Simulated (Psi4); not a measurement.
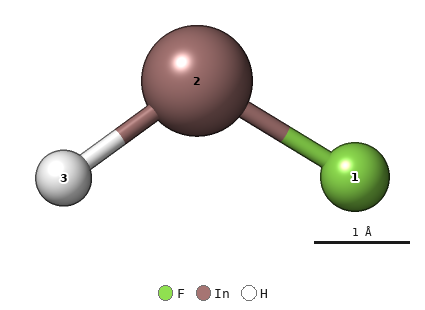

Figure 1. The structure (ball-and-stick view, seen at a tilt; atoms are numbered from 1 in the order of the input). Sticks mark near contacts. Bond lengths as drawn: F–In 1.97 Å and H–In 1.78 Å.

# Run report: InHF, excited-state calculation

- system: InHF, multiplicity 3, SMILES [F][InH]
- method: CIS/LANL2DZ, UHF (Psi4 1.11)

The geometry comes from this level: PBE0-D4/def2-TZVP.

## The input (calc.in)
```python
memory 1600 MB

molecule {
  0 3
  F      2.05677791     1.86988400     1.31203685
  In    -0.98738190     0.67104175    -0.46260496
  H     -1.09018300    -2.66338000    -0.87456525
  units au
}

set basis LANL2DZ
set reference uhf
set scf_type direct
set save_jk true

from psi4.driver.procrouting.response.scf_response import tdscf_excitations
e_tot, wfn = energy('scf', return_wfn=True)
states = tdscf_excitations(wfn, states=5, tda=True)
```

Machine: 1 thread of Intel Xeon (Granite Rapids), 192 GiB of memory available, shared host.

Run as:
```bash
psi4 calc.in calc.out -n 1
```

## The program's output
```
Psi4 1.11 release

qcelemental.exceptions.ValidationError: Inconsistent or unspecified chg/mult: sys chg: None, frag chg: [0.0], sys mult: None, frag mult: [3]

Printing out the relevant lines from the Psithon --> Python processed input file:
    from psi4.driver.wrapper_database import database, db, DB_RGT, DB_RXN
    from psi4.driver.wrapper_autofrag import auto_fragments
    psi4_io = core.IOManager.shared_object()
    core.set_memory_bytes(1600000000)

--> geometry("""
      0 3
      F      2.05677791     1.86988400     1.31203685
      In    -0.98738190     0.67104175    -0.46260496
      H     -1.09018300    -2.66338000    -0.87456525
      units au

!----------------------------------------------------------------------------------!
!                                                                                  !
!  Inconsistent or unspecified chg/mult: sys chg: None, frag chg: [0.0], sys mult: !
!     None, frag mult: [3]                                                         !
!                                                                                  !
!----------------------------------------------------------------------------------!

    Psi4 run time: 0:00:00.00
```

## What the run reported

- outcome: refused by the program

Some settings of this run were drawn to be unusual or wrong (multiplicity set to 3 (from 2)). The program refused the input: “Inconsistent or unspecified chg/mult: sys chg: None, frag chg: [0.0], sys mult: None, frag mult: [3]”

The Psi4 run behind this (3 atoms in its input) lasted 0.66 s of wall time on one thread of Intel Xeon 6975P-C (Granite Rapids). The machine was shared with other jobs, which can slow a run.
